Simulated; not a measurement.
# Atoms in Mg₂C

Mg₂C (space group Pn3̄m, No. 224), with a = 4.839 Å. Cell and atoms were relaxed with PBE.

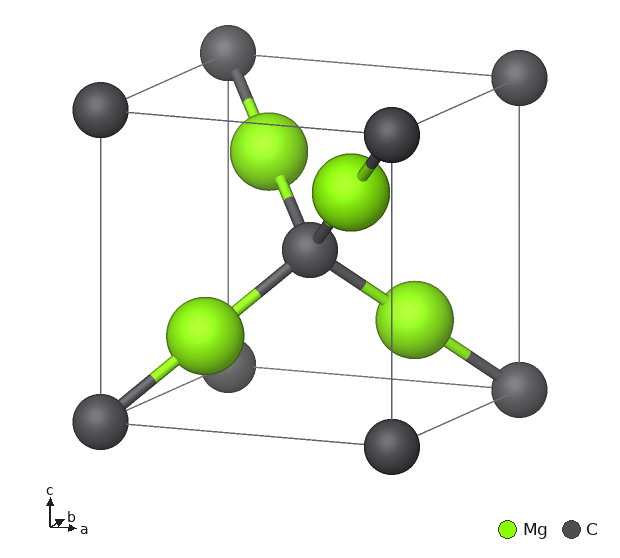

Thin lines mark the conventional cell.

## Questions

1. By how many C atoms is Mg surrounded, and in which shape?
2. And seen from C: to which atoms is it bound?
3. Which formula do these two numbers give?

## Answers

1. Two C, in a straight line, 2.10 Å away.
2. To four Mg.
3. Each Mg has 2 bonds to C and each C has 4 to Mg, so there are 2/4 C for each Mg: Mg₂C.

This arrangement was built for the calculation; it isn't taken from a measured crystal.

Cost of the run (cell relaxation, PBE, Mg2C, 6 atoms, k-mesh 6×6×6, cutoff 420 eV): 2.1 s of wall time on 8 threads of Arm Neoverse V1, shared host.
